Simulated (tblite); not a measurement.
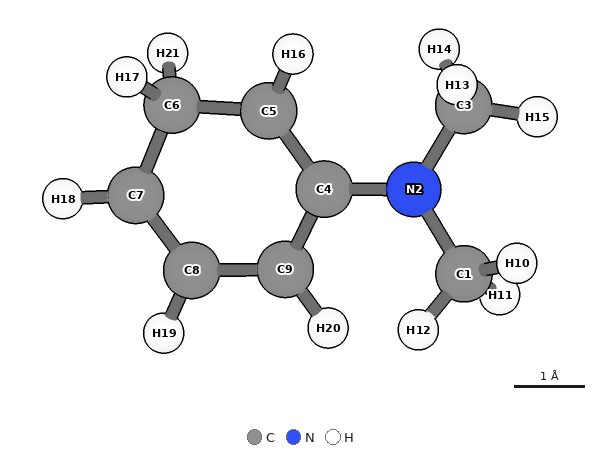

Fig. 1: The structure as given in the input (ball-and-stick view, seen at a tilt; atoms are numbered from 1 in the order of the input). Bond lengths as drawn: C–C 1.36 to 1.49 Å, C–H 1.08 to 1.11 Å and C–N 1.36 to 1.43 Å.

# Frequency calculation, with input and output: C8H12N (charge +1)

C8H12N, charge +1, multiplicity 3, computed with GFN2-xTB harmonic vibrations, gas phase (tblite 0.8.0).

Input
```
{"job": {"kind": "ir", "xc": "GFN2-xTB", "basis": "xTB"}, "charge": 1, "multiplicity": 3}
C     -1.947751     1.000640    -0.941439
N     -1.286082    -0.023659    -0.192689
C     -2.127253    -1.039043     0.366621
C      0.060613    -0.037614    -0.035552
C      0.646383    -0.781187     0.994597
C      2.111218    -0.885928     1.170112
C      2.873357     0.058126     0.305761
C      2.270502     0.770476    -0.687533
C      0.892652     0.727530    -0.904308
H     -2.956328     1.139349    -0.551278
H     -2.039912     0.718244    -1.996761
H     -1.410540     1.945795    -0.879950
H     -2.470341    -0.754341     1.367851
H     -1.609996    -1.994229     0.432475
H     -3.012580    -1.160874    -0.257506
H      0.033214    -1.228544     1.759873
H      2.376211    -0.738549     2.226830
H      3.932882     0.141674     0.485810
H      2.869663     1.387028    -1.341199
H      0.476501     1.232690    -1.757220
H      2.439173    -1.919516     0.956571
```

The first line tells a small driver script what to run in tblite; the rest is the geometry in Å.

Machine: 1 CPU thread, shared host.

Run as:
```bash
OMP_NUM_THREADS=1 python <driver script> task.json out
```

Output
```
mode    cm-1     km/mol
  1      76.1      1.19
  2     108.2      1.58
  3     112.8      1.06
  4     140.1      3.46
  5     177.7      3.45
  6     252.0      2.66
  7     306.3      2.18
  8     377.5      0.23
  9     406.4      2.87
 10     458.1      3.26
 11     501.8      0.72
 12     528.9     10.49
 13     567.9      4.94
 14     653.2     66.65
 15     682.6     21.90
 16     736.5      8.24
 17     773.1      4.01
 18     871.9      6.56
 19     906.2     10.02
 20     932.6     13.60
 21     960.0      8.09
 22     981.9      0.26
 23    1032.0      2.35
 24    1035.6     10.00
 25    1069.4     14.68
 26    1074.5      3.79
 27    1088.2      1.28
 28    1131.5      1.36
 29    1150.1      2.36
 30    1177.0      4.29
 31    1236.0      7.29
 32    1264.3      5.35
 33    1326.3     19.63
 34    1328.4     59.73
 35    1371.6     87.51
 36    1379.0     62.36
 37    1393.4     48.05
 38    1396.2     21.04
 39    1402.7     12.78
 40    1428.2     16.47
 41    1434.5     24.11
 42    1440.4      5.00
 43    1448.1     32.81
 44    1466.7      1.46
 45    1526.0     25.69
 46    2788.8      0.49
 47    2892.6      1.10
 48    2935.0      3.17
 49    2938.7      1.50
 50    3019.7      1.89
 51    3023.0      7.83
 52    3036.4      1.24
 53    3043.2      1.62
 54    3089.3      0.63
 55    3106.3      0.55
 56    3112.1      0.93
 57    3140.4      0.37
ZPE 461.982  H(298)-E 489.939  G(298)-E 369.944 kJ/mol  S 402.47 J/(mol K)
```

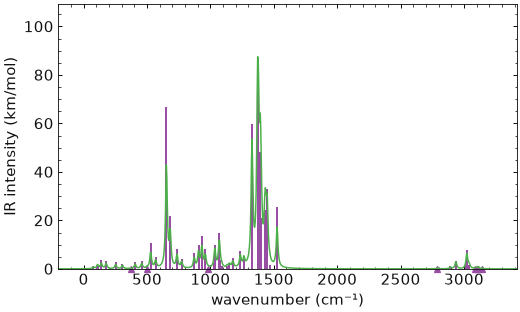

Fig. 2: Harmonic infrared spectrum, unscaled: sticks (degenerate modes added up, dark ones marked on the axis) with a Lorentzian envelope of 16 cm⁻¹ full width, scaled to the tallest stick. 57 modes from 76 to 3140 cm⁻¹, none imaginary. The strongest line is at 1372 cm⁻¹ (88 km/mol).

Summary

- outcome: converged
- total energy: −698.2609 eV
- zero-point energy: 110.4160 kcal/mol
- wall time: 0.86 s
- peak memory: 0.36 GiB

Hardware used: one thread of Intel Xeon Platinum 8488C. The machine was shared with other jobs.
